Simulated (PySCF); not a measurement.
# HO2 (hydroperoxy): levels of theory compared

Wanted: a comparison of 6 runs (UHF/3-21G, UB3LYP/def2-TZVPPD, UM06-2X/def2-TZVPPD, UM06-L/def2-TZVPPD, UPBE/def2-TZVPPD, UTPSS/def2-TZVPPD) of HO2 (hydroperoxy). 

Program for the calculation: PySCF 2.14.0.

2 further runs of the same task are left out: 2 set aside as unsound or not needed. Runs told in other sessions of the task aren't counted.

### Step 1. Starting point

The species is HO2 (3 atoms), meant as a doublet with charge 0. SMILES: `[O]O`. The coordinates come from a GFN2-xTB relaxation.

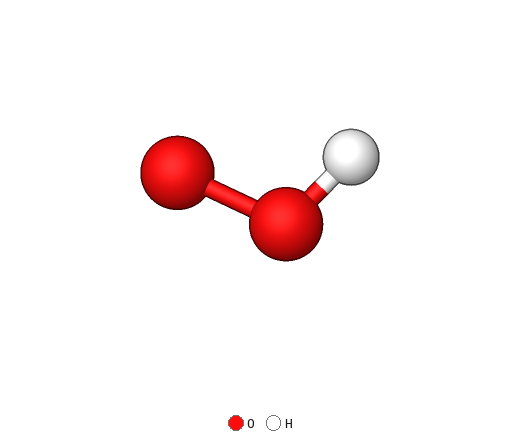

Viewed from a chosen angle; oxygen red, hydrogen white.

### Step 2. The energy at UHF/3-21G (run 1)

The input, start.xyz:

```xyz
3
HO2
O     -0.366460     0.947510    -0.094170
O     -0.239810    -0.346560    -0.168450
H      0.606270    -0.600950     0.262620
```

The input, run.py:

```python
# hydroperoxy
from pyscf import gto

system = gto.Mole()
system.atom = 'start.xyz'
system.verbose = 4
system.basis = '3-21g'
system.spin = 1
system.max_memory = 1860
system.build()

mf = system.UHF()
mf.conv_tol = 1e-10
mf.kernel()
if not mf.converged:
    mf = mf.newton().run(mf.mo_coeff, mf.mo_occ)

e_tot = mf.e_tot
print('E = %.10f Eh' % e_tot)
```

Run with:

```
OMP_NUM_THREADS=1 python run.py
```

Log:

```text
PySCF version 2.14.0

[... 99 lines left out ...]
converged SCF energy = -149.341608429663  <S^2> = 0.75542402  2S+1 = 2.0054167
E = -149.3416084297 Eh
```

It took 0.68 s on 1 thread of Arm Neoverse V2, shared host; peak memory 0.12 GiB.

### Step 3. The energy at UB3LYP/def2-TZVPPD (run 2)

The input, run.py:

```python
from pyscf import gto, dft

mol = gto.Mole()
mol.atom = '''
O       -0.366460       0.947510      -0.094170
O       -0.239810      -0.346560      -0.168450
H        0.606270      -0.600950       0.262620
'''
mol.spin = 1
mol.verbose = 3
mol.charge = 0
mol.max_memory = 1860
mol.basis = 'def2-tzvppd'
mol.build()

myscf = dft.UKS(mol)
myscf.xc = 'b3lyp'
myscf.grids.level = 5
myscf.conv_tol = 1e-10
myscf.kernel()
if not myscf.converged:
    myscf = myscf.newton().run(myscf.mo_coeff, myscf.mo_occ)

etot = myscf.e_tot
print('E(%s) = %.9f' % ('B3LYP', etot))
```

Run with:

```
OMP_NUM_THREADS=1 python run.py
```

Log:

```text
WARN: HOMO -0.285570362210919 >= LUMO -0.28557036221092

converged SCF energy = -150.978564412052  <S^2> = 0.75412424  2S+1 = 2.00412
E(B3LYP) = -150.978564412
```

Run time: 14 s. Hardware: 1 thread of Arm Neoverse V2, shared host; peak memory 0.48 GiB.

Runs 3 to 5 aren't shown in full; the table further down has their settings and results.

### Step 4. The energy at UTPSS/def2-TZVPPD (run 6)

The input, job.py:

```python
from pyscf import gto, dft

mol = gto.Mole()
mol.atom = '''
O   -0.366460   0.947510  -0.094170
O   -0.239810  -0.346560  -0.168450
H    0.606270  -0.600950   0.262620
'''
mol.verbose = 4
mol.spin = 1
mol.basis = 'def2-tzvppd'
mol.max_memory = 1860
mol.charge = 0
mol.build()

ks = dft.UKS(mol, xc='tpss')
ks.grids.level = 5
ks.conv_tol = 1e-10
ks.kernel()
if not ks.converged:
    ks = ks.newton().run(ks.mo_coeff, ks.mo_occ)

energy = ks.e_tot
print('E(%s) = %.9f' % ('TPSS', energy))
```

Run with:

```
OMP_NUM_THREADS=1 python job.py
```

Log:

```text
PySCF version 2.14.0

[... 53 lines left out ...]
WARN: HOMO -0.275312281252913 >= LUMO -0.275312281252914
[... 46 lines left out ...]
converged SCF energy = -150.997815269053  <S^2> = 0.75295905  2S+1 = 2.0029569
E(TPSS) = -150.997815269
```

Run time: 33 s. Hardware: 1 thread of Arm Neoverse V2, shared host; peak memory 0.55 GiB.

### Step 5. The series

```
run                level  integration grid  energy (Eh)  dipole moment (D)  HOMO energy (eV)  LUMO energy (eV)  wall time
  1            UHF/3-21G                 –  -149.341608               2.31            -12.60              4.37     0.68 s
  2   UB3LYP/def2-TZVPPD                 5  -150.978564               2.25             -7.85             -3.53       14 s
  3  UM06-2X/def2-TZVPPD                 5  -150.910329               2.25             -9.86             -1.87       35 s
  4   UM06-L/def2-TZVPPD                 5  -150.950072               2.18             -6.24             -4.13       32 s
  5     UPBE/def2-TZVPPD                 5  -150.830992               2.26             -6.17             -4.66       12 s
  6    UTPSS/def2-TZVPPD                 5  -150.997815               2.23             -6.39             -4.36       33 s
```

### Step 6. Results

| quantity | value |
| --- | --- |
| run 6: total energy | -150.99782 Eh |
| run 6: dipole moment | 2.23 D |
| run 6: HOMO energy (highest over α and β) | -6.39 eV |
| run 6: LUMO energy (lowest over α and β) | -4.36 eV |
| run 6: ⟨S²⟩ | 0.753 |

The dipole moment (its size) runs from 2.18 D (UM06-L/def2-TZVPPD) to 2.31 D (UHF/3-21G). The two ends differ in method and basis. Totals of different functionals can't be ranked against each other. All runs together took 2.1 min, the longest 35 s.
